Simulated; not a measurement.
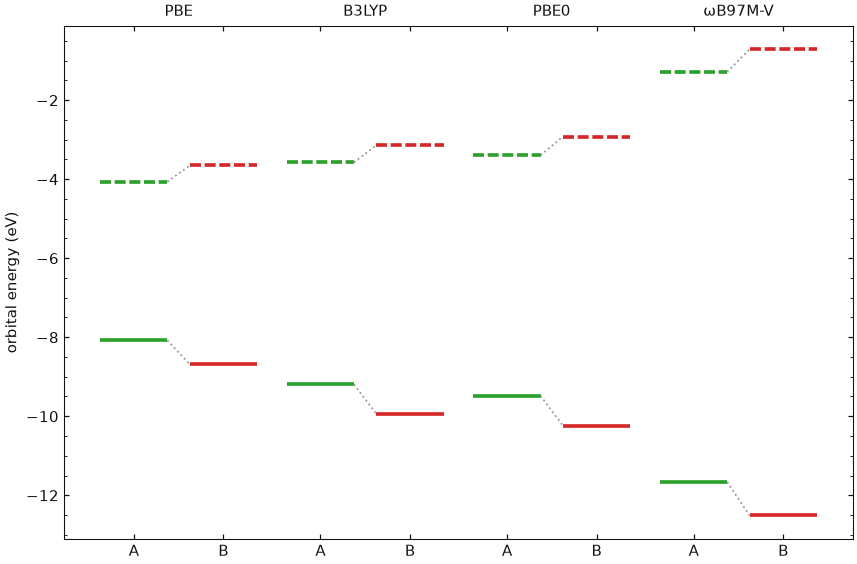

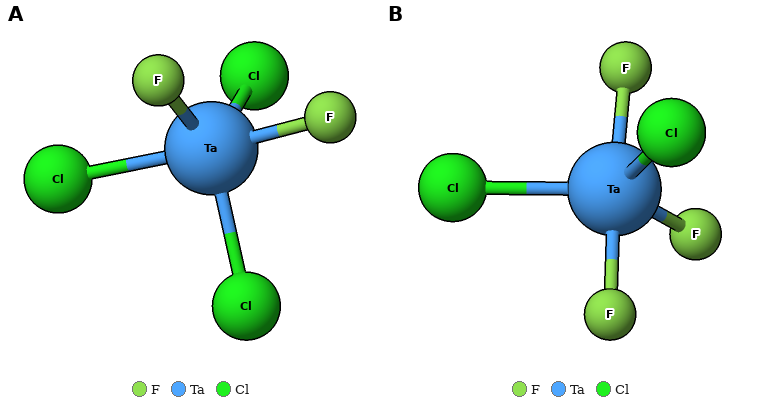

One change: A, TaCl₃F₂ (SMILES [F][Ta]([F])([Cl])([Cl])[Cl]), becomes B, TaCl₂F₃ (SMILES [F][Ta]([F])([F])([Cl])[Cl]). Cl on Ta is replaced by F. HOMO (solid) and LUMO (dashed) computed in def2-TZVPP at PBE0-D4/def2-TZVP geometries, both minima by their frequencies, gas phase.

### What does the change do to HOMO and LUMO?

PBE: the HOMO falls by 0.60 eV, the LUMO rises by 0.41 eV, and the separation goes from 4.02 to 5.03 eV. B3LYP: the HOMO falls by 0.74 eV, the LUMO rises by 0.44 eV, and the separation goes from 5.62 to 6.80 eV. PBE0: the HOMO falls by 0.75 eV, the LUMO rises by 0.47 eV, and the separation goes from 6.09 to 7.32 eV. ωB97M-V: the HOMO falls by 0.85 eV, the LUMO rises by 0.57 eV, and the separation goes from 10.38 to 11.80 eV.

### Do the functionals agree on the effect?

They agree on the direction for both levels; the HOMO shift lies between −0.85 and −0.60 eV and the LUMO shift between 0.41 and 0.57 eV, while the separations themselves differ by up to 6.8 eV between functionals.

Known limits of this run: core potentials past krypton; spin-orbit coupling is left out, and with Ta it can shift these values.
